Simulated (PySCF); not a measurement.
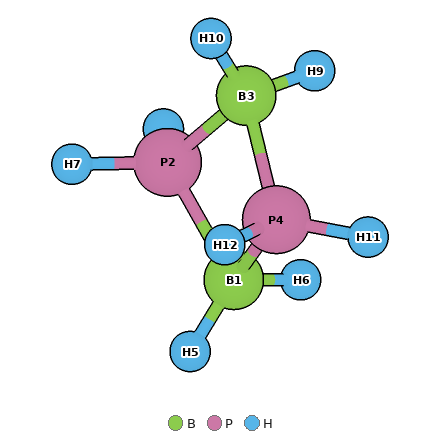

B₂P₂H₈, SMILES [BH2-]1[PH2+][BH2-][PH2+]1. Vertical core-electron binding energies by ΔSCF (SCAN, def2-TZVP on the ionised atom, pcseg-1 elsewhere, spin-free X2C; PySCF, at a PBE0-D3(BJ)/def2-SVP geometry (no frequency check)), gas phase, against the vacuum level. One atom of each kind was ionised; within a panel, areas follow the number of like atoms and 2j + 1 (2p levels are split by first-order spin-orbit coupling, an approximation), each panel is scaled alone, Gaussians of 0.8 eV full width. Only the regions named are shown.

Predict the P 2p and B 1s photoelectron lines.

| level | atoms | binding energy (eV) |
| --- | --- | --- |
| P 2p1/2 | P2, P4 | 138.1 |
| P 2p3/2 | P2, P4 | 137.3 |
| B 1s | B1, B3 | 194.7 |

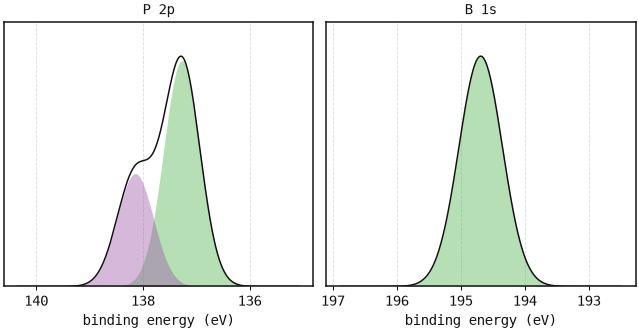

Note: one conformer of a flexible molecule.

Time and hardware: the PySCF run behind this (12 atoms in its input) took 13 s (wall time) on one thread of Arm Neoverse V2, with a peak memory of 0.53 GiB. The host was shared with other jobs.
